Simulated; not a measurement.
## Single-point calculation, with input and output: Ca₂CdPd₂

System: Ca₂CdPd₂ (Immm, 5 atoms in the cell).
Method: DFT, PBEsol, all-electron LAPW, scalar-relativistic, no spin polarisation.

It belongs to a series of runs on one base structure; here: product, LAPW. Figures and captions count atoms from 1; the log counts them from 0 in places.

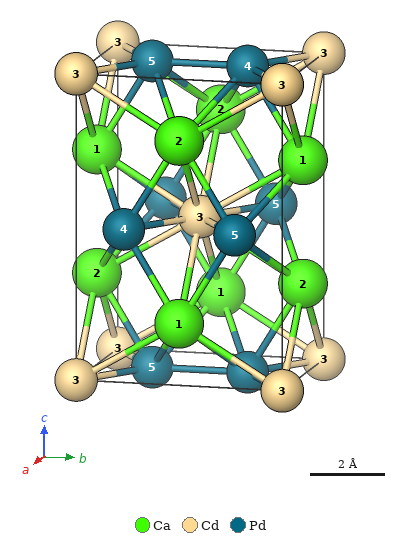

**Figure 1.** The input geometry (ball-and-stick view of the cell 2 times as large as that of the calculation, set on its symmetry axes, seen slightly off an axis; atoms are numbered from 1 in the order of the input).

**The input**
```yaml
crystal:
  lattice:
    - [-2.2261249052, 2.9028797, 4.256615995]
    - [2.2261249052, -2.9028797, 4.256615995]
    - [2.2261249052, 2.9028797, -4.256615995]
  atoms:
    - { symbol: Ca, position: [0.7013879563, 0.2013879563, 0.5] }
    - { symbol: Ca, position: [0.2986120437, 0.7986120437, 0.5] }
    - { symbol: Cd, position: [0.0, 0.0, 0.0] }
    - { symbol: Pd, position: [0.7312756976, 0.5, 0.2312756976] }
    - { symbol: Pd, position: [0.2687243024, 0.5, 0.7687243024] }
kpoints:
  mp_grid: { grid: [9, 9, 9] }
scf:
  occupations: { method: fermi_dirac, width: 0.05 }
hamiltonian:
  xc: pbesol
  pseudopotentials: { kind: all_electron, lapw: { basis_error: 0.0005 } }
output:
  forces: true
  stress: true
  eigenvalues: true
```

Run as:
```bash
dft run input.yaml --threads 2 --pin off --max-ram 5120MiB --backend cpu --events-out ev --progress --plain --runs-dir out
```

**What the program printed**
```
LAPW: plane waves up to 8.902 Å⁻¹, error target 5.0e-4 eV per atom; small_component_spin mean_spin; Ca in spheres of 1.351 Å, 16 of its electrons in bands, Dirac shells []; Pd in spheres of 1.343 Å, 28 of its electrons in bands, Dirac shells []; Cd in spheres of 1.351 Å, 30 of its electrons in bands, Dirac shells [] (how accurate: hamiltonian.pseudopotentials.lapw.basis_error, Limitations)
Engine: dft, aarch64-unknown-linux-gnu
Pseudopotentials: kind: all_electron
Pseudopotential: Ca, LAPW, valence charge 16, lapw/all_electron/scalar/gaussian/Ca, Koelling and Harmon's equation, gaussian nucleus
Pseudopotential: Cd, LAPW, valence charge 30, lapw/all_electron/scalar/gaussian/Cd, Koelling and Harmon's equation, gaussian nucleus
Pseudopotential: Pd, LAPW, valence charge 28, lapw/all_electron/scalar/gaussian/Pd, Koelling and Harmon's equation, gaussian nucleus
Functional definition: PBEsol
  exchange = pbesol_x
  correlation = pbesol_c
Crystal: 5 atoms, lattice volume = 110.028 Å³
Basis set: ecut = 301.9518577687907 eV, 1307 PW (Γ), FFT grids on a1, a2+a3, a3, exchange–correlation at level 2
Bands: 71, of which v1, the nominal top of the filled ones, is band 59 counted from 1 (58 counted from 0)
Symmetry: 8 space group operations
Space group: Immm (ITA 71), of the structure as read, at distance tolerance 4.8e-5 Å
k-points: 125 of 729
Non-local potential: Ca, projectors of the file, none
Non-local potential: Cd, projectors of the file, none
Non-local potential: Pd, projectors of the file, none
Initial density: superposition of atomic densities (chi_scale 0.1, normalization cell, long waves kept (reshape's long-wave potential 0.00 eV rms))
Initial wavefunctions: plane waves of lowest kinetic energy (no species holds an atomic orbital)
Functional: x = pbesol(κ = 0.804, μ = 0.12345679012345678), c = pbesol(β = 0.046)
iter 1 solved again at ethr=1.46e-2 eV; its pass at ethr=1.00e-1 eV (dr2=1.73e1 eV) is discarded
SCF iter   1: F=—  HF=-463637.723861 eV  |F-HF|=—  |Δ(HF+E_count)|=         —  Δρ=8.54e-2  dr2=1.73e1  ethr=1.46e-2  ⟨swp⟩=2.0  Hψ=50339  notcnv=0
preconditioner: auto → Kerker (q_TF=auto, 2.760 Å⁻¹)  [metal: Δε(μ)=0.000 eV  Ē_g=11.229 eV  σ=0.050 eV  W_gap=0.00  n_scr=44 (ndim 8)  ℏωp=24.5 eV  f_vac=0.000  D(μ)=5.12/eV (n_scr^D=46)]
SCF iter   2: F=—  HF=-463642.600496 eV  |F-HF|=—  |Δ(HF+E_count)|=    4.88e0  Δρ=5.27e-2  dr2=7.15e0  ethr=1.46e-2  ⟨swp⟩=2.7  Hψ=25353  notcnv=0
SCF iter   3: F=—  HF=-463632.445741 eV  |F-HF|=—  |Δ(HF+E_count)|=    1.02e1  Δρ=1.56e-2  dr2=8.43e-1  ethr=6.06e-3  ⟨swp⟩=2.0  Hψ=25127  notcnv=0
SCF iter   4: F=—  HF=-463632.010850 eV  |F-HF|=—  |Δ(HF+E_count)|=         —  Δρ=7.26e-3  dr2=1.47e-1  ethr=7.15e-4  ⟨swp⟩=2.0  Hψ=27875  notcnv=0
the basis was enlarged: its passes take 634.9 KiB over the memory plan, 2 of 2 planned eigensolver slots
SCF iter   5: F=—  HF=-463631.982402 eV  |F-HF|=—  |Δ(HF+E_count)|=   2.84e-2  Δρ=3.14e-3  dr2=2.73e-2  ethr=1.25e-4  ⟨swp⟩=2.0  Hψ=26941  notcnv=0
SCF iter   6: F=—  HF=-463631.979022 eV  |F-HF|=—  |Δ(HF+E_count)|=   3.38e-3  Δρ=1.61e-3  dr2=5.69e-3  ethr=2.31e-5  ⟨swp⟩=2.1  Hψ=26859  notcnv=0
SCF iter   7: F=—  HF=-463631.973047 eV  |F-HF|=—  |Δ(HF+E_count)|=   5.98e-3  Δρ=5.14e-4  dr2=7.51e-4  ethr=4.82e-6  ⟨swp⟩=2.0  Hψ=26441  notcnv=0
SCF iter   8: F=—  HF=-463631.972845 eV  |F-HF|=—  |Δ(HF+E_count)|=   2.02e-4  Δρ=2.91e-4  dr2=2.09e-4  ethr=6.36e-7  ⟨swp⟩=2.0  Hψ=26436  notcnv=0
SCF iter   9: F=—  HF=-463631.972843 eV  |F-HF|=—  |Δ(HF+E_count)|=   2.06e-6  Δρ=1.46e-4  dr2=6.82e-5  ethr=1.77e-7  ⟨swp⟩=2.0  Hψ=26436  notcnv=0
SCF iter  10: F=—  HF=-463631.972819 eV  |F-HF|=—  |Δ(HF+E_count)|=   2.35e-5  Δρ=5.20e-5  dr2=6.88e-6  ethr=5.78e-8  ⟨swp⟩=2.0  Hψ=26437  notcnv=0
SCF iter  11: F=—  HF=-463631.972817 eV  |F-HF|=—  |Δ(HF+E_count)|=   1.68e-6  Δρ=1.72e-5  dr2=8.02e-7  ethr=5.83e-9  ⟨swp⟩=2.0  Hψ=26436  notcnv=0
SCF iter  12: F=-463631.972817 eV  HF=-463631.972817 eV  |F-HF|=6.71e-8  |Δ(HF+E_count)|=   1.43e-7  Δρ=6.10e-6  dr2=8.27e-8  ethr=6.79e-10  ⟨swp⟩=2.0  Hψ=26436  notcnv=0
SCF 1 converged in 12 iterations: F = -463631.972817 eV  dr2 = 8.27e-8
```

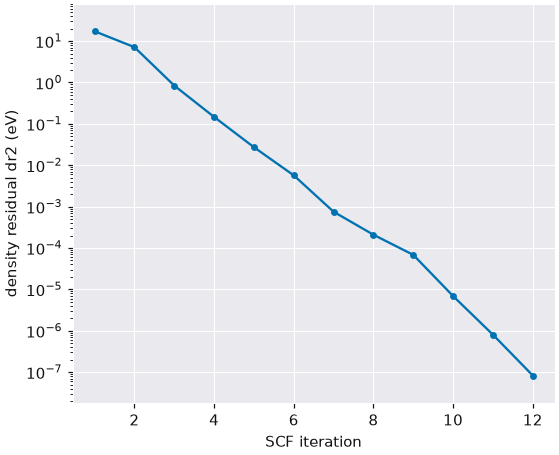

**Figure 2.** Convergence of the self-consistent field: density residual dr2 against the SCF iteration. The residual falls at every step.

```
SCF converged after 12 iterations
Free energy (F): -463631.972817 eV
Harris-Foulkes:  -463631.972817 eV  (|F-HF|=6.71e-8)
Internal energy: -463631.954091 eV  (E = F + TS)
E sigma→0 (E₀):  -463631.963454 eV
Entropy (-TS):   -0.018726 eV (-3.745 meV/atom)
Fermi energy:    13.015270 eV
--- Per-component energies (eV) ---
  E_band       = -14900.213165
  E_kinetic    = 483090.712038
  E_xc         = -13772.208350
  E_electrostatic = -932950.457778  (all electrons and nuclei)
  E_smearing   = -0.018726  (= −TS)
  E_closure    = 0.000000  (closes the sum)
  E_atoms      = -463614.455559  (free atoms, spherical and without spin; not in F)
  Σ components = -463631.972817   (vs F -463631.972817, Δ=0.00e0)
  Basis errors (estimates in eV, not in F): energy 1.3e-4 per atom: plane waves 1.0e-4 (5.8e-5 summed), levels above the bands 8.1e-54, relativity 1.4e-8, radial functions 2.4e-5, core shells 4.0e-7; eigenvalues (radial functions only) 7.6e-7; not estimated: angular momenta, meshes, grids; target (lapw.basis_error) 5.0e-4; muffin-tin radii Ca 1.351 Å, Pd 1.343 Å, Cd 1.351 Å
--- Forces (eV/Å), atoms counted from 1 ---
  atom   1  Ca    -0.00000000     0.00000000    -0.00057780
  atom   2  Ca     0.00000000    -0.00000000     0.00057780
  atom   3  Cd    -0.00000000    -0.00000000    -0.00000000
  atom   4  Pd    -0.00000000    -0.00322748     0.00000000
  atom   5  Pd     0.00000000     0.00322748    -0.00000000
  max |Σ_I F_I| component: 5.64e-18 eV/Å
--- Stress (GPa, compression-positive) ---
        0.001232      -0.000000      -0.000000
       -0.000000      -0.024296       0.000000
       -0.000000       0.000000       0.003864
  P = ⅓ Tr σ = -0.0064 GPa (-0.064 kbar)
--- Band table (eV; the first three rows and the last of 125) ---
  k-point 0: bands = ["-377.1404", "-377.1352", "-377.1175", "-377.0965", "-377.0897", "-314.9130", "-314.9130", "-314.9074", "-314.9074", "-314.8974", "-314.8974", "-311.6141", "-311.6141", "-311.6115", "-311.6115", "-311.5806", "-311.5806", "-311.5798", "-311.5798", "-311.5720", "-311.5720", "-89.5040", "-71.2142", "-71.2001", "-50.6259", "-50.5751", "-50.5451", "-37.0475", "-36.9959", "-36.9806", "-36.9737", "-36.9578", "-36.8795", "-27.7367", "-27.7061", "-8.9406", "-8.8930", "-8.8547", "-8.8196", "-8.7976", "-8.7599", "4.3071", "4.3278", "4.4184", "4.4401", "4.4541", "6.5216", "9.2864", "9.2892", "9.4150", "9.7809", "9.9679", "10.2793", "10.5365", "10.7252", "11.1840", "11.4229", "13.3187", "13.6648", "13.8165", "13.8512", "14.5396", "14.8994", "14.9369", "15.0372", "17.0586", "17.4415", "18.1237", "18.3021", "19.3034", "19.4549"]
  k-point 1: bands = ["-377.1404", "-377.1352", "-377.1175", "-377.0965", "-377.0897", "-314.9130", "-314.9130", "-314.9074", "-314.9074", "-314.8974", "-314.8974", "-311.6141", "-311.6141", "-311.6115", "-311.6115", "-311.5806", "-311.5806", "-311.5798", "-311.5798", "-311.5720", "-311.5720", "-89.5040", "-71.2141", "-71.2002", "-50.6259", "-50.5751", "-50.5451", "-37.0447", "-36.9958", "-36.9807", "-36.9735", "-36.9581", "-36.8823", "-27.7355", "-27.7070", "-8.9335", "-8.8952", "-8.8524", "-8.8290", "-8.8021", "-8.7589", "4.3191", "4.3205", "4.4257", "4.4360", "4.4506", "6.6848", "9.2342", "9.3534", "9.4978", "9.8446", "9.9986", "10.2288", "10.5289", "10.7100", "11.1187", "11.2659", "12.6678", "13.5275", "13.7187", "14.4426", "14.6016", "14.8980", "14.9754", "15.1191", "17.1578", "17.3516", "18.0002", "18.4663", "18.7112", "19.4905"]
  k-point 2: bands = ["-377.1404", "-377.1352", "-377.1175", "-377.0965", "-377.0897", "-314.9130", "-314.9130", "-314.9074", "-314.9074", "-314.8974", "-314.8974", "-311.6141", "-311.6141", "-311.6115", "-311.6115", "-311.5806", "-311.5806", "-311.5798", "-311.5798", "-311.5720", "-311.5720", "-89.5040", "-71.2136", "-71.2007", "-50.6259", "-50.5752", "-50.5451", "-37.0373", "-36.9956", "-36.9813", "-36.9728", "-36.9587", "-36.8898", "-27.7325", "-27.7092", "-8.9217", "-8.9022", "-8.8598", "-8.8399", "-8.8051", "-8.7564", "4.2976", "4.3506", "4.4247", "4.4434", "4.4447", "7.1553", "9.2005", "9.5308", "9.6086", "10.0160", "10.0885", "10.1176", "10.4829", "10.6646", "10.9147", "10.9585", "12.0049", "13.1061", "13.5319", "14.2058", "14.6223", "14.9482", "15.2553", "15.7161", "17.2080", "17.2976", "17.9053", "18.2572", "18.5500", "19.2696"]
  k-point 124: bands = ["-377.1404", "-377.1352", "-377.1175", "-377.0965", "-377.0897", "-314.9130", "-314.9130", "-314.9074", "-314.9074", "-314.8974", "-314.8974", "-311.6141", "-311.6141", "-311.6115", "-311.6115", "-311.5806", "-311.5806", "-311.5798", "-311.5798", "-311.5720", "-311.5720", "-89.5040", "-71.2142", "-71.2001", "-50.6259", "-50.5751", "-50.5451", "-37.0475", "-36.9961", "-36.9805", "-36.9741", "-36.9576", "-36.8796", "-27.7219", "-27.7189", "-8.9590", "-8.9160", "-8.8673", "-8.8069", "-8.7866", "-8.7514", "4.3128", "4.3272", "4.3995", "4.4371", "4.4546", "7.6906", "9.1201", "9.4256", "9.5910", "9.8842", "9.8877", "10.2332", "10.3860", "10.4329", "10.6979", "11.2269", "11.3844", "11.7209", "13.8255", "13.9339", "15.6256", "16.0240", "16.4273", "16.5839", "16.7509", "17.0869", "17.4962", "17.8509", "17.8679", "18.4521"]
```

**Summary**

- outcome: converged
- space group (tolerance 0.01 Å): Immm (71)
- electrons in bands (core shells apart): 118
- free energy: −463631.9728 eV
- Fermi energy: 13.015 eV
- pressure: −0.01 GPa
- largest force (length of the vector): 0.003 eV/Å
- hardware: 2 threads of Arm Neoverse V1, 112 GiB of memory available, shared host
- wall time: 3.8 min (CPU time 7.4 min)
- peak memory: 2.2 GiB
